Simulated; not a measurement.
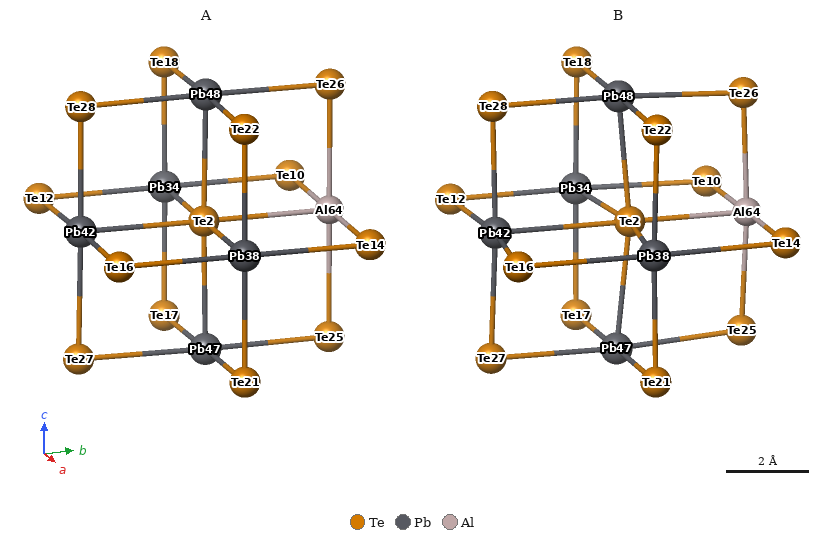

Two geometries of a defect cell of composition Te₃₂Pb₃₀Al₂, drawn at one scale. One is the start of a relaxation, the other its converged end. Style: ball-and-stick. Shown: the atoms within 5.0 Å of the atom that moves most (axes of the cell of the calculation (origin shifted)), slightly off an axis.

All numbers below come from DFT, PBEsol, PAW, plane waves. Settings: plane-wave cutoff 420 eV; k-point mesh 1 × 1 × 1; mesh shifted by (0.25, 0.25, 0.25); no spin polarisation; atoms relaxed in a fixed cell; force threshold 0.03 eV/Å; at most 80 steps.

**Which one is relaxed?**

Structure B is the relaxed one. The energy falls by 0.759 eV per cell of the calculation in 4 geometry steps. The largest force component goes from 0.59 to 0.022 eV/Å. The atom that moves furthest is Te2 (0.35 Å roughly along +b). By element the largest moves are Te 0.35 Å, Al 0.16 Å, Pb 0.12 Å. The lattice vectors keep their values. Near-neighbour distances that change, for instance: Te2–Pb42 3.175 → 3.476 Å, Te16–Pb38 3.226 → 3.510 Å, Te14–Al64 3.234 → 2.979 Å, Te2–Al64 3.232 → 2.996 Å. Bond angles that change, for instance: Pb34–Te2–Pb38 179.4° → 167.2°, Pb47–Te2–Pb48 178.3° → 169.2°, Pb38–Te2–Pb42 89.8° → 82.1°. The run took 23 s on 1 × NVIDIA H100 80GB HBM3 with 4 threads of AMD EPYC 7R13 Processor, peak memory 1.6 GiB.
